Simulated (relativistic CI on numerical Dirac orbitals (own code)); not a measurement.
# Relativistic CI calculation, with input and output: Ru⁴⁺

Ru⁴⁺. Computed at this level: Dirac-Coulomb-Breit CI, KLI orbitals optimised for each configuration, model QED (radiative potential, 1s self-energy scaled to tabulated hydrogen-like ionisation energies), valence Slater integrals scaled by 0.75, one configuration in a parametric crystal field (relativistic CI on numerical Dirac orbitals, in-house).

### Input file
```
atom Ru  Z=44  charge=4  electrons=40
nucleus A=102  rms_radius_fm=4.4809
hamiltonian dirac-coulomb  breit=on  qed=on  c_scale=1
orbitals kli  potential=per-configuration
slater_scale 0.75
correlation none
mixing on
configurations
  [Kr] 4d4
end
crystal_field D3d 10Dq=45150 Dsigma=250 Dtau=-140
```

The program writes its results to a structured record and prints no log; tables and figures of this report are taken from that record.

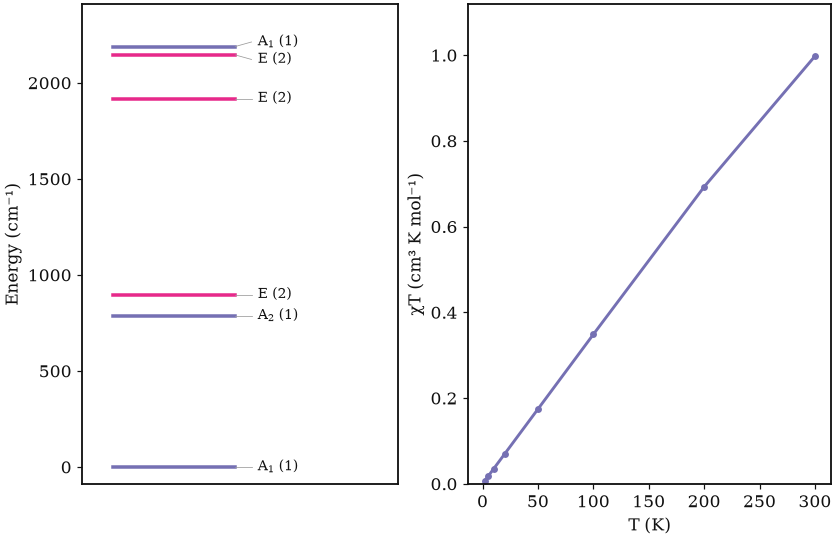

Fig. 1: Ru⁴⁺ (4d⁴) in a field of D3d symmetry with 10Dq = 45,150, Dσ = 250, Dτ = −140 cm⁻¹. Labels give the double-group representation and, in brackets, the degeneracy; the lowest 6 of 141 levels are drawn. One open-shell configuration in a parametric field without covalency; powder susceptibility by Van Vleck's formula. The ground level is A₁, a singlet, with total spin S = 1.00 (from expectation values). The next level lies at 787 cm⁻¹ (A₂). The field lowers the ground state by 52,300 cm⁻¹ against the free ion. χT is 0.00697 cm³ K mol⁻¹ at 2 K, 0.174 at 50 K and 0.997 at 300 K, an effective moment of 2.82 μB at room temperature.

### Results in brief

| quantity | value |
| --- | --- |
| outcome | converged |
| levels computed | 141 |
| hardware | 1 CPU thread, shared host |
